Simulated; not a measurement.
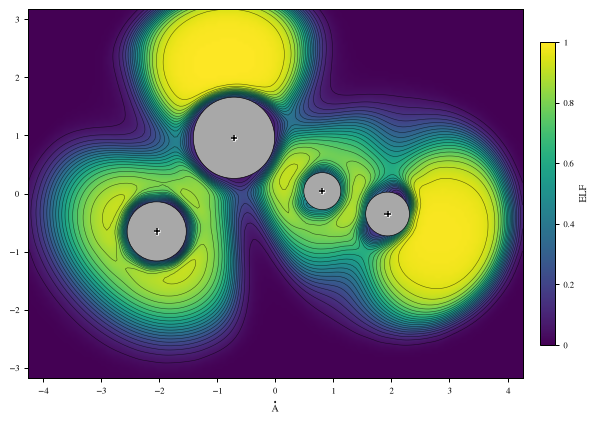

The electron localisation function on a plane through atoms (crosses mark nuclei in the plane; grey discs cover the cores).

Computed with isolated molecule in a Gaussian basis; Kohn-Sham density functional theory, functional PBE0.

Candidates:
A. FH2NaSi2
B. CClNSi
C. BOS (doublet)

### Which candidate gave the map?

Candidate B: CClNSi on the molecular plane, which holds C, Cl, N and Si. C–N (1.19 Å): the ELF peaks at about 0.85 between the atoms; a short, multiple covalent bond. Si–N (1.78 Å): the ELF peaks at about 0.90 between the atoms; a polar covalent bond.

Cost: 3 timed runs behind this (inputs of 3 to 6 atoms) took 12 to 26 s of wall time each, on one thread of AMD EPYC (Zen 3). The hosts were shared with other jobs. The program was a development build.
